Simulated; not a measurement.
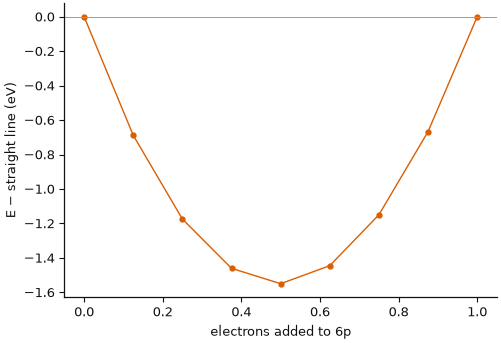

Theory: Dirac Kohn-Sham, PBE, spin-unpolarised, spherical densities, point nucleus (computed with the in-house radial solver). The occupation of the 6p shell is varied from Cn⁺ ([Xe] 4f14 5d10 5f14 6s2 6p5 6d10 7s2 (6p1/2: 2, 6p3/2: 3)) to Cn ([Rn] 5f14 6d10 7s2), with spherical fractional occupations. The plot shows the total energy less the straight line between the end points.

### What does the shape say about the method?

The curve is convex (below the straight line), with the largest deviation among the points computed, −1.55 eV, at 0.5. The end points differ by 58.4 eV, the energy to take the electron out. Convexity is the mark of the delocalisation error, which puts fractional charges too low; for p, d and f shells the spherical spreading of the fraction adds to it. The shell lies under occupied ones, so the straight line is a guide here rather than an exact condition.

Time and hardware: 9 timed runs behind this needed 0.18 to 0.21 s of wall time each (median 0.19 s), on one thread (processor not recorded).
